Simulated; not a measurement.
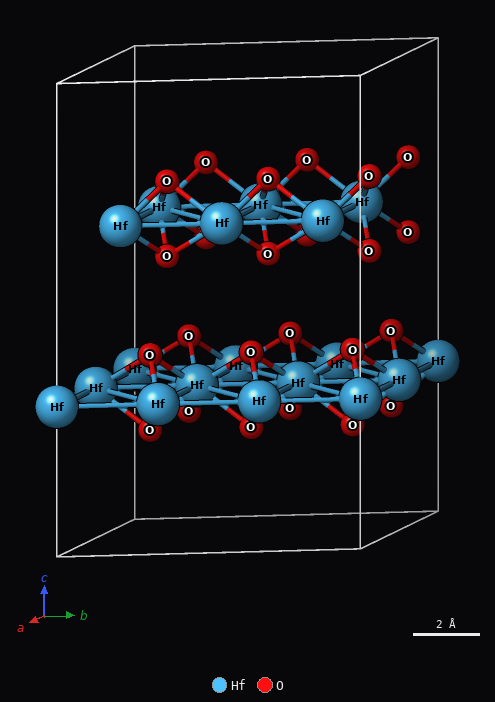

*The input geometry (ball-and-stick view of the 2 × 3 repeat of the cell, with the vacuum cut short, seen slightly off an axis). An atom can appear more than once, as a periodic image.*

# Single-point calculation of HfO$_{2}$

System: HfO$_{2}$ (slab, 6 atoms in the cell).
Method: DFT, PBE, dispersion d3bj, plane waves, PAW (unnamed code).

The run did not end well.

**The input**
```yaml
crystal:
  lattice:
    - [3.1091091925, 0.0, 0.0]
    - [-1.5545545962, 2.6925675438, 0.0]
    - [0.0, 0.0, 22.1636674688]
  atoms:
    - { symbol: Hf, position: [0.0, 0.0, 0.2556736815] }
    - { symbol: O, position: [0.3333333333, 0.6666666667, 0.3082014432] }
    - { symbol: O, position: [0.3333333333, 0.6666666667, 0.2030349899] }
    - { symbol: Hf, position: [0.6666666667, 1.5, 0.4984804831] }
    - { symbol: O, position: [0.3333333333, 0.8333333333, 0.5511181942] }
    - { symbol: O, position: [0.3333333333, 0.8333333333, 0.4459519733] }
kpoints:
  mp_grid: { grid: [9, 9, 1] }
hamiltonian:
  xc: pbe
  pseudopotentials: { kind: paw, source: jth }
  dispersion: d3bj
scf:
  occupations: { method: gaussian, width: 0.05 }
  eigensolver: { kind: davidson }
output:
  forces: true
  eigenvalues: true
efield:
  axis: 3
  dipole_correction: true
  ramp_width: 0.04
```

Hardware: 1 thread of Arm Neoverse V2, 24 GiB of memory available, shared host.

Run as:
```bash
dft run input.yaml --threads 1 --pin off --max-ram 3072MiB --backend cpu --events-out ev --progress --plain --runs-dir out
```

**The program's output**
```
Warning: [file] the checks of this Hf dataset prove no rule for summing its radial tables, as where they were carried onto another mesh than they were made on, and Gregory's rule is taken, under which a leading mesh point left out moves its sums only by what lay on the interval it spanned. That does not make them correct, and they differ from Quantum ESPRESSO's on this file; a re-export a fraction of a mesh step off can move them. hamiltonian.pseudopotentials.radial_quadrature: simpson_from_first_knot sums it by `pw.x`'s rule; on a PAW file no value gives `pw.x`'s numbers. What more to know: hamiltonian.pseudopotentials.radial_quadrature, in the input reference
Warning: [file] the checks of this O dataset prove no rule for summing its radial tables, as where they were carried onto another mesh than they were made on, and Gregory's rule is taken, under which a leading mesh point left out moves its sums only by what lay on the interval it spanned. That does not make them correct, and they differ from Quantum ESPRESSO's on this file; a re-export a fraction of a mesh step off can move them. hamiltonian.pseudopotentials.radial_quadrature: simpson_from_first_knot sums it by `pw.x`'s rule; on a PAW file no value gives `pw.x`'s numbers. What more to know: hamiltonian.pseudopotentials.radial_quadrature, in the input reference
Engine: dft, aarch64-unknown-linux-gnu
Pseudopotentials: kind: paw
Pseudopotential: Hf, paw, valence charge 12, recommended cutoff 1230 eV (normal), Hf.paw
Pseudopotential: O, paw, valence charge 6, recommended cutoff 1380 eV (normal), O.paw
Functional definition: PBE
  parameter kappa = 0.804
  parameter beta = 0.06672455060314922
  exchange = pbe_x(kappa = kappa, mu = beta*pi^2/3)
  correlation = pbe_c(beta = beta)
Crystal: 6 atoms, lattice volume = 185.543 Å³
Basis set: ecut = 1380 eV, 21675 PW (Γ), exchange–correlation on 80×80×540 points (8 copies of the dense FFT grid, shifted against one another)
Bands: 30, of which v1, the nominal top of the filled ones, is band 24 counted from 1 (23 counted from 0)
Symmetry: 1 space group operations
k-points: 41 of 81 (time reversal used)
Non-local potential: Hf, projectors of the file, l = 0: 2, l = 1: 2, l = 2: 2
Non-local potential: O, projectors of the file, l = 0: 2, l = 1: 2
PAW form: soft (Blöchl's): semilocal exchange-correlation on the pseudo side does not see the compensation charge
PAW one-centre angular grid: Hf, 590 points (default); XC on 96 Gauss nodes
PAW one-centre angular grid: O, 110 points (default); XC on 64 Gauss nodes
Initial density: superposition of atomic densities (neutral atoms: chi_scale 0, normalization atom)
Initial wavefunctions: pseudopotential atomic-orbital guess
Functional: x = pbe(κ = 0.804, μ = 0.2195149727645171), c = pbe(β = 0.06672455060314922)
iter 1 solved again at ethr=6.48e-2 eV; its pass at ethr=1.00e-1 eV (dr2=3.11e1 eV) is discarded
SCF iter   1: F=—  HF=-21229.981587 eV  |F-HF|=—  |Δ(HF+E_count)|=         —  Δρ=1.20e-1  dr2=3.09e1  ethr=6.48e-2  p=0.000 e·Å  D=6.81e-8 V/Å  ΔV_dip=-0.00 eV  dr2_dipole=2.42e-9  V_vac-E_F(+/−)=8.94/8.94 eV  ⟨swp⟩=2.0  Hψ=7135  notcnv=0
efield: sawtooth ramp at fractional position 0.8571 (placed from the atoms, in the widest stretch of the axis that holds none; the zero of the levels goes with the place), width 0.0400; the density the first Hamiltonian is built on has a dipole p = 0.000 e·Å; the dipole correction subtracts the counter field D = 6.81e-8 V/Å, which shifts the + side's vacuum level by -0.00 eV against the − side's; the planar-averaged density in the ramp window peaks in size at 3.2e-7 e/Å³
preconditioner: auto → none  [insulator: Δε(μ)=5.342 eV  Ē_g=13.605 eV  σ=0.050 eV  W_gap=1.00  n_scr=14 (ndim 8)  ℏωp=15.4 eV  f_vac=0.523  D(μ)=0.00/eV (n_scr^D=0)  ε∞_Penn≈2.3]
SCF iter   2: F=—  HF=-21227.870732 eV  |F-HF|=—  |Δ(HF+E_count)|=    2.11e0  Δρ=1.50e-1  dr2=4.39e1  ethr=6.44e-2  p=0.000 e·Å  D=3.44e-5 V/Å  ΔV_dip=-0.00 eV  dr2_dipole=6.42e-5  V_vac-E_F(+/−)=7.40/7.40 eV  ⟨swp⟩=4.8  Hψ=3785  notcnv=0  defer=12
preconditioner: auto → LDOS  [metal: Δε(μ)=0.008 eV  Ē_g=9.606 eV  σ=0.050 eV  W_gap=0.10  n_scr=14 (ndim 8)  ℏωp=15.4 eV  f_vac=0.545  D(μ)=11.04/eV (n_scr^D=124)  β→1.0]
iter 3 solved again at ethr=1.22e-3 eV; its pass at ethr=6.44e-2 eV (dr2=5.83e-1 eV) is discarded
SCF iter   3: F=—  HF=-21222.029066 eV  |F-HF|=—  |Δ(HF+E_count)|=    5.84e0  Δρ=2.07e-2  dr2=6.55e-1  ethr=1.22e-3  p=0.000 e·Å  D=5.23e-5 V/Å  ΔV_dip=-0.00 eV  dr2_dipole=2.39e-12  V_vac-E_F(+/−)=7.72/7.72 eV  ⟨swp⟩=5.0  Hψ=6291  notcnv=0  defer=12
SCF iter   4: F=—  HF=-21222.086682 eV  |F-HF|=—  |Δ(HF+E_count)|=   5.76e-2  Δρ=1.20e-2  dr2=6.30e-1  ethr=1.22e-3  p=0.002 e·Å  D=2.38e-3 V/Å  ΔV_dip=-0.05 eV  dr2_dipole=6.99e-5  V_vac-E_F(+/−)=7.67/7.73 eV  ⟨swp⟩=4.8  Hψ=3773  notcnv=0  defer=24
SCF iter   5: F=—  HF=-21221.976174 eV  |F-HF|=—  |Δ(HF+E_count)|=   1.11e-1  Δρ=1.06e-2  dr2=3.45e-1  ethr=1.22e-3  p=0.000 e·Å  D=2.26e-4 V/Å  ΔV_dip=-0.01 eV  dr2_dipole=4.32e-5  V_vac-E_F(+/−)=7.43/7.43 eV  ⟨swp⟩=3.8  Hψ=2650  notcnv=0  defer=5
SCF iter   6: F=—  HF=-21221.933359 eV  |F-HF|=—  |Δ(HF+E_count)|=   4.28e-2  Δρ=7.20e-3  dr2=1.66e-1  ethr=7.19e-4  p=0.003 e·Å  D=2.58e-3 V/Å  ΔV_dip=-0.06 eV  dr2_dipole=1.49e-4  V_vac-E_F(+/−)=7.09/7.15 eV  ⟨swp⟩=4.2  Hψ=2748  notcnv=0  defer=21
SCF iter   7: F=—  HF=-21221.905197 eV  |F-HF|=—  |Δ(HF+E_count)|=   2.82e-2  Δρ=1.60e-3  dr2=3.63e-3  ethr=3.46e-4  p=-0.000 e·Å  D=-2.65e-4 V/Å  ΔV_dip=0.01 eV  dr2_dipole=5.42e-6  V_vac-E_F(+/−)=7.15/7.15 eV  ⟨swp⟩=4.4  Hψ=3057  notcnv=0  defer=17
```

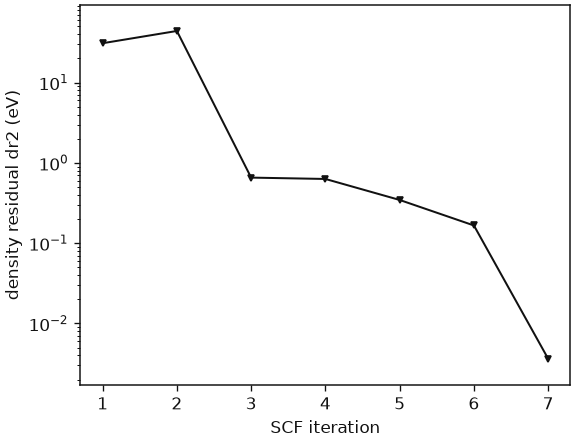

*Convergence of the self-consistent field: density residual dr2 against the SCF iteration.*

The run ended after 7 iterations.

```
Error: SIGTERM received: cancelled by the caller after 7 completed SCF iterations
```

**What the run reported**

```json
{"quantity": "outcome", "value": "stopped at the time limit"}
{"quantity": "wall time", "value": "87 s"}
{"quantity": "peak memory", "value": "1.1 GiB"}
```

**Diagnosis**

Settings chosen away from the usual ones: scf.eigensolver.kind set to davidson; hamiltonian.pseudopotentials set to {"kind": "paw", "source": "jth"}; basis.ecutwfc removed. The run was cut off by its time limit, so the output is incomplete.
